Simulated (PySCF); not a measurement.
C4H13FOSi3

Input

```
{"job": {"kind": "nmr", "xc": "PBE0", "basis": "pcSseg-1"}, "charge": 0, "multiplicity": 1}
C      2.651811    -0.002254    -2.114909
Si     1.541915     0.713543    -0.743824
Si    -0.080158    -0.864617    -0.128851
C      0.727237    -2.528120     0.355523
Si    -1.496949    -0.275790     1.622241
C     -1.867517     1.629832     1.368408
F     -0.649429     2.288524     1.299717
C     -2.619568     1.783064     0.121067
O     -3.773634     1.471507    -0.032372
H      3.174343    -0.892254    -1.776087
H      2.069333    -0.277499    -2.989725
H      3.402470     0.714883    -2.434363
H      2.403564     1.087438     0.385571
H      0.934809     1.943693    -1.265490
H     -0.955133    -1.190164    -1.282411
H      1.374640    -2.421131     1.221274
H      1.332092    -2.921046    -0.456169
H     -0.018925    -3.279653     0.596841
H     -0.918161    -0.285528     2.974591
H     -2.839656    -0.844613     1.769688
H     -2.403741     2.022270     2.231597
H     -1.999752     2.147299    -0.723166
```

Run with:

```sh
OMP_NUM_THREADS=1 python probes_run.py task.json out
```

Geometry: GFN2-xTB.

The calculation used PBE0/pcSseg-1, SCF density, gas phase, non-relativistic in PySCF 2.14.0.

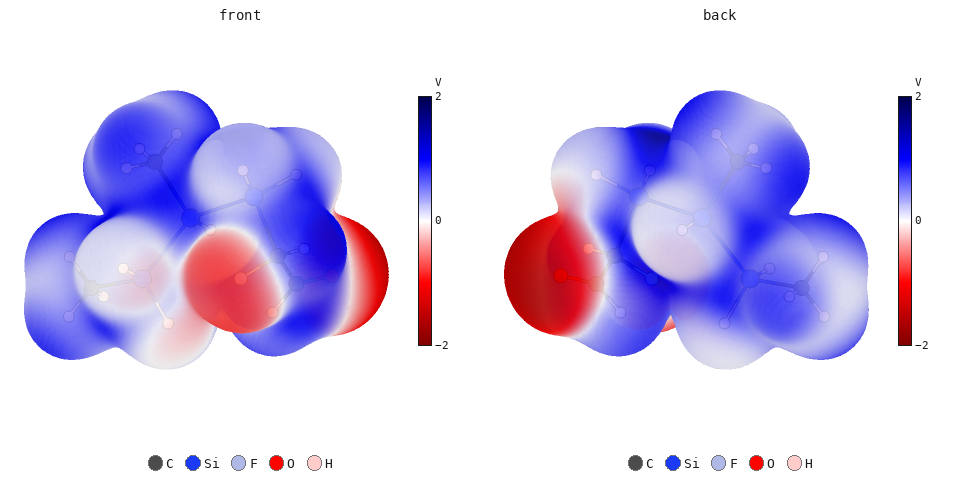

Figure 1. The molecular electrostatic potential painted on the density surface at 0.002 e/bohr³, seen from the front and from behind; the colour scale runs from red (negative) to blue (positive).

Where is the surface potential most negative and most positive?

Answer. The most negative region (about −1.6 V) lies over O9, the most positive (about +1.4 V) over Si5. O9 is a likely acceptor of a hydrogen bond.

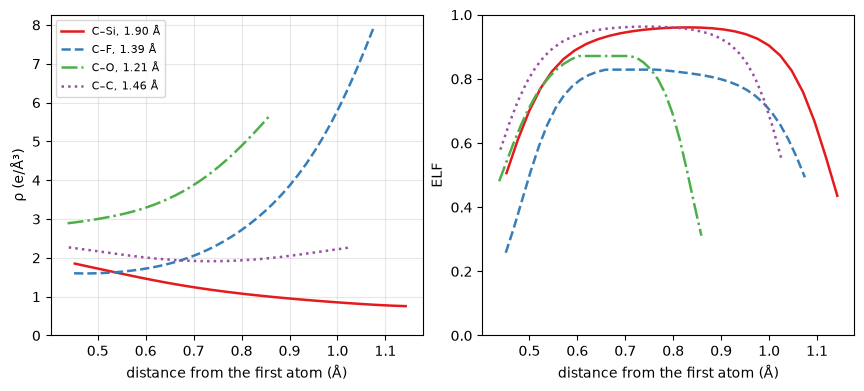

Figure 2. Electron density and electron localisation function along straight lines between neighbouring atoms. The curves leave out the atomic cores.

What kind of bonding do the profiles show?

Answer. C–Si (1.90 Å): the density is about 0.9 e/Å³ at the midpoint; the ELF peaks at about 0.95 between the atoms; a covalent bond.
C–F (1.39 Å): ρ at the midpoint is about 2 e/Å³, with its minimum of 1.6 e/Å³ about 0.5 Å from C; the ELF peaks at about 0.85 between the atoms (a shared but strongly polarised pair).
C–O (1.21 Å): the density is about 3.3 e/Å³ at the midpoint; the ELF peaks at about 0.85 between the atoms; a multiple bond.
C–C (1.46 Å): ρ is about 1.9 e/Å³ halfway; the ELF peaks at about 0.95 between the atoms; a covalent bond.

Run time: the PBE0/pcSseg-1 NMR shielding run behind this (22 atoms in its input) took 2.2 min of wall time on one thread of Arm Neoverse N1, with a peak memory of 1.1 GiB. The host was shared, so the time is rough.
